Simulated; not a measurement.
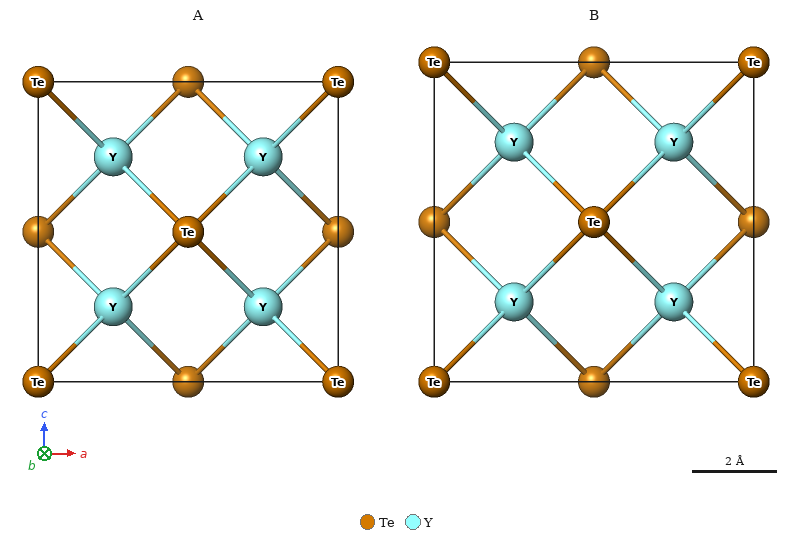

Two geometries of solid Y₂Te (a generated structure, set up in Fm-3m), drawn at one scale. One is the start of a relaxation, the other its converged end. A ball-and-stick model of the conventional cell (4 times the calculation's cell), seen along the b axis. Lengths and directions refer to the drawn axes.

Level of theory: DFT, PAW plane waves, PBE, spin-orbit. Set-up: plane-wave cutoff 420 eV; k-point mesh 8 × 8 × 8; occupations cold; smearing width 0.1702 eV; spin-orbit; potentials kind: paw_fr; cell and atoms relaxed; force threshold 0.03 eV/Å; at most 80 steps.

Question: Which geometry has the lower energy?

Answer: Structure A is the relaxed one. The start is a swapped structure. The energy falls by 153 meV per atom in 4 accepted moves (5 points after the start). All forces vanish by symmetry, so only the cell relaxes. Pressure: −6.47 GPa at the start and −0.01 GPa at the end. The SCF was repeated once at an unchanged geometry on a basis and grid sized afresh for the cell, which shifted the energy by 0.3 meV per atom at most. The atoms keep their places relative to the cell (all moves are under 0.005 Å). The drawn cell changes as follows: a = b = c 7.625 → 7.158 Å (−6.1 %); the volume changes by −17.3 %. Some distances before and after: Y–Y 3.813 → 3.579 Å, Te–Y 3.302 → 3.100 Å. The space group stays Fm-3m (No. 225). The run took 2.8 min on 2 threads of Arm Neoverse N1, on a shared host, peak memory 0.76 GiB.
